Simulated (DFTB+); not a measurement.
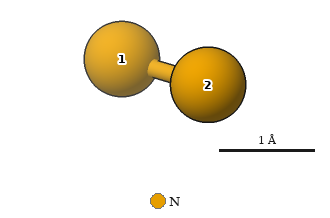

Figure 1. The structure (ball-and-stick view, seen at a tilt; atoms are numbered from 1 in the order of the input). Bond lengths as drawn: N–N 1.09 Å.

N2: excited-state calculation

- system: N2, SMILES N#N
- method: DFTB2, R-SCC (DFTB+ 25.1)

The geometry comes from this level: PBE0-D4/def2-TZVP.

### Input (dftb_in.hsd)
```
Geometry = GenFormat {
  2 C
  N
     1  1      0.465500     -0.150300      0.239800
     2  1     -0.465500      0.150300     -0.239800
}

Hamiltonian = DFTB {
  SCC = Yes
  SlaterKosterFiles = Type2FileNames {
    Prefix = "slakos/"
    Separator = ""
    Suffix = ".spl"
    LowerCaseTypeName = Yes
  }
  MaxAngularMomentum {
    N = "p"
  }
  Charge = 0
  SCCTolerance = 1e-08
}

ExcitedState {
  Casida {
    NrOfExcitations = 3
    Symmetry = Singlet
    Diagonaliser = Arpack {}
  }
}

Options {
  WriteResultsTag = Yes
}

InputVersion = 25.1
```

Run on 1 thread of Intel Xeon (Granite Rapids), 32 GiB of memory available, shared host.

Launched with:
```bash
dftb+ > dftb.out
```

### Output
```
|  DFTB+ development version (commit: a23bfb2)

Reading input file 'dftb_in.hsd'
Parser version: 14

--------------------------------------------------------------------------------
Reading SK-files:
./slakos/nn.spl
Done.

Processed input in HSD format written to 'dftb_pin.hsd'

Starting initialization...
--------------------------------------------------------------------------------
OpenMP threads:              1
Chosen random seed:          7588086
Current stacksize:           unlimited
Mode:                        Static calculation
Self consistent charges:     Yes
SCC-tolerance:                 0.100000E-07
Max. scc iterations:                    100
Shell resolved Hubbard:      No
Spin polarisation:           No
Nr. of up electrons:             5.000000
Nr. of down electrons:           5.000000
Periodic boundaries:         No
Electronic solver:           Relatively robust
Casida solver:               Arpack
Mixer:                       Broyden mixer
Mixing parameter:                  0.200000
Nr. of chrg. vec. in memory:            100
Max. SCC-cycles:                        100
Electronic temperature:              0.100000E-07 H      0.272114E-06 eV
Initial charges:             Set automatically (system chrg:   0.000E+00)
Included shells:             N:  s, p
Extra options:
                             Mulliken analysis

--------------------------------------------------------------------------------

***  Geometry step: 0

 iSCC Total electronic   Diff electronic      SCC error
    1   -0.51874321E+01    0.00000000E+00    0.88817842E-15

Total Energy:                       -4.7633982936 H         -129.6187 eV
Extrapolated to 0K:                 -4.7633982936 H         -129.6187 eV
Total Mermin free energy:           -4.7633982936 H         -129.6187 eV
Force related energy:               -4.7633982936 H         -129.6187 eV

--------------------------------------------------------------------------------
--------------------------------------------------------------------------------
--------------------------------------------------------------------------------
Missing                                +       0.00 (100.0%)       0.00 (100.0%)
Total                                  =       0.00 (100.0%)       0.00 (100.0%)
--------------------------------------------------------------------------------
```

### File detailed.out
```
Fermi distribution function

Calculation with static geometry

********************************************************************************
 iSCC Total electronic   Diff electronic      SCC error
    1   -0.51874321E+01    0.00000000E+00    0.88817842E-15
********************************************************************************

 Total charge:    -0.00000000

 Atomic gross charges (e)
 Atom           Charge
    1       0.00000000
    2      -0.00000000

Nr. of electrons (up):     10.00000000
Atom populations (up)
 Atom       Population
    1       5.00000000
    2       5.00000000

l-shell populations (up)
 Atom Sh.   l       Population
    1   1   0       1.63354641
    1   2   1       3.36645359
    2   1   0       1.63354641
    2   2   1       3.36645359

Orbital populations (up)
 Atom Sh.   l   m       Population  Label
    1   1   0   0       1.63354641  s
    1   2   1  -1       1.02789304  p_y
    1   2   1   0       1.07100293  p_z
    1   2   1   1       1.26755761  p_x
    2   1   0   0       1.63354641  s
    2   2   1  -1       1.02789304  p_y
    2   2   1   0       1.07100293  p_z
    2   2   1   1       1.26755761  p_x

Fermi level:                        -0.1924991273 H           -5.2382 eV
Band energy:                        -5.1874321172 H         -141.1572 eV
TS:                                  0.0000000000 H            0.0000 eV
Band free energy (E-TS):            -5.1874321172 H         -141.1572 eV
Extrapolated E(0K):                 -5.1874321172 H         -141.1572 eV
Input / Output electrons (q):     10.0000000000     10.0000000000

Energy H0:                          -5.1874321172 H         -141.1572 eV
Energy SCC:                          0.0000000000 H            0.0000 eV
Total Electronic energy:            -5.1874321172 H         -141.1572 eV
Repulsive energy:                    0.4240338237 H           11.5385 eV
Total energy:                       -4.7633982936 H         -129.6187 eV
Extrapolated to 0:                  -4.7633982936 H         -129.6187 eV
Total Mermin free energy:           -4.7633982936 H         -129.6187 eV
Force related energy:               -4.7633982936 H         -129.6187 eV

Non-constrained calculation

SCC converged

Dipole moment:    0.00000000   -0.00000000    0.00000000 au
Dipole moment:    0.00000000   -0.00000000    0.00000000 Debye
```

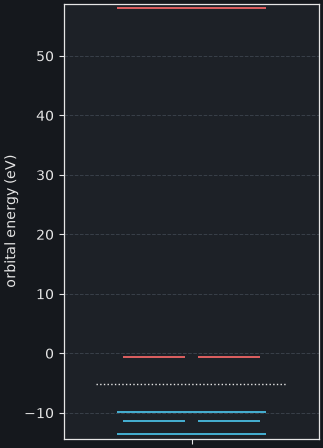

Figure 2. Orbital energies near the frontier; the dotted line parts filled from empty levels, and levels within 0.02 eV of each other stand side by side. Highest filled −9.92 eV, lowest empty −0.56 eV, 9.36 eV apart.

### Summary

| quantity | value |
| --- | --- |
| outcome | converged |
| Mermin free energy | −4.763398 hartree |
| basis functions | 8 |
| HOMO | −9.92 eV |
| LUMO | −0.56 eV |
| dipole moment | 0.00 D |
| lowest excitation | 9.36 eV |
| peak memory | 0.073 GiB |

Settings chosen away from the usual ones: roots.

The DFTB+ run behind this (2 atoms in its input) needed 0.04 s of wall time on one thread of Intel Xeon 6975P-C (Granite Rapids). The machine was shared with other jobs.
